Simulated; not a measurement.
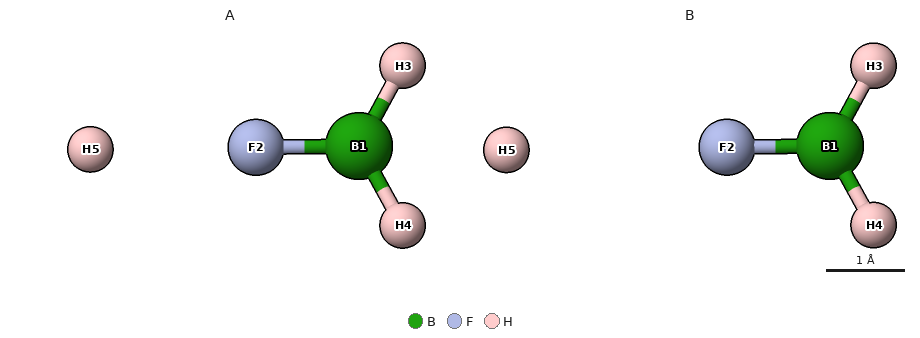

Two geometries of BH3F (multiplicity 2), drawn at one scale. One is the start of a relaxation, the other its converged end. A ball-and-stick model, seen at a tilt.

These are results of an electronic-structure code, UKS B3LYP-D4/6-31G*, not measurements. (collinear spin; force threshold 0.03 eV/Å; at most 50 steps)

### Which geometry has the lower energy?

Structure B is the relaxed one. The run was meant to prepare an end point of a later path (reaction) calculation, from a guessed geometry; whether the relaxed structure still is that end point isn't judged here. After 6 geometry steps the energy has fallen by 0.071 eV. The largest force component goes from 0.31 to 0.0072 eV/Å. H5 moves most after the best rigid fit: 0.57 Å. Largest moves by element: H 0.57 Å, B 0.14 Å, F 0.14 Å.

The B3LYP-D4/6-31G* relaxation behind this (5 atoms in its input) needed 4.5 s of wall time on one thread of Intel Xeon 6975P-C (Granite Rapids), with a peak memory of 0.12 GiB. The host was shared, so the time is rough. The program was a development build.
